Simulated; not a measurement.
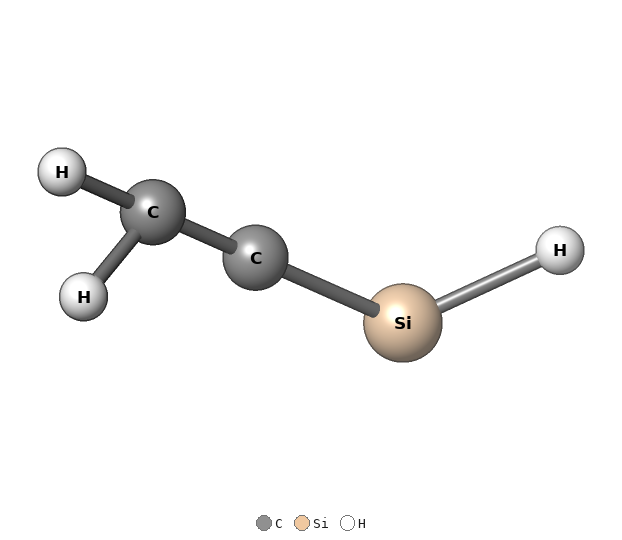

The structure as it stands in the input.

Input:

```yaml
crystal:
  periodic: [false, false, false]
  atoms:
    - {symbol: C, position_ang: [-1.219315, -1.106959, -0.563831]}
    - {symbol: C, position_ang: [-0.370320, -0.336126, -0.171260]}
    - {symbol: Si, position_ang: [0.848933, 0.770674, 0.392547]}
    - {symbol: H, position_ang: [-1.971236, -1.789549, -0.911510]}
    - {symbol: H, position_ang: [-0.929872, -1.907121, -1.195942]}
    - {symbol: H, position_ang: [0.877951, 1.154344, 1.811109]}
basis:
  gaussian: {orbitals: def2-SVP}
total_charge: 1
hamiltonian: {xc: pbe, dispersion: d4}
relax: {f_tol: 0.03, max_steps: 250}
```

It was started with:

```sh
dft run in.yaml --threads 2 --pin off --events-out ev --progress --plain --max-ram 4352MiB
```

Result (its end):

```
mean field -9978.05374388 eV, -366.6867117198 hartree, gradient 8.6e-6 eV, S^2 0.000000; 1 other end points of the search recorded, 0 dependent functions left out
the calculation of the forces begins
reference -9978.05377189 eV, -366.6867127494 hartree; 14, 14 occupied and 47, 47 virtual orbitals, 686 factors
Total energy: -9978.13665440 eV, -366.6897586253 hartree
Atom 0 at    -1.086864    -1.273697    -0.711082 Å, force     0.004025     0.011022     0.017326 eV/Å
Atom 1 at    -0.327027    -0.425152    -0.055033 Å, force    -0.005719    -0.016025    -0.008940 eV/Å
Atom 2 at     1.046954     0.599916     0.416846 Å, force    -0.011991    -0.000118     0.005622 eV/Å
Atom 3 at    -2.100426    -1.534364    -0.331220 Å, force     0.004009     0.004405    -0.000889 eV/Å
Atom 4 at    -0.765880    -1.765451    -1.655666 Å, force     0.002712    -0.002586    -0.010336 eV/Å
Atom 5 at     0.469383     1.184010     1.697266 Å, force     0.006964     0.003302    -0.002783 eV/Å
Dipole moment:    -0.090134    -0.077836    -0.042276 e Å
```

Time and hardware: the run behind this (6 atoms in its input) took 10 s on 2 threads of Arm Neoverse V1. The host was shared with other jobs. The program was a development build.
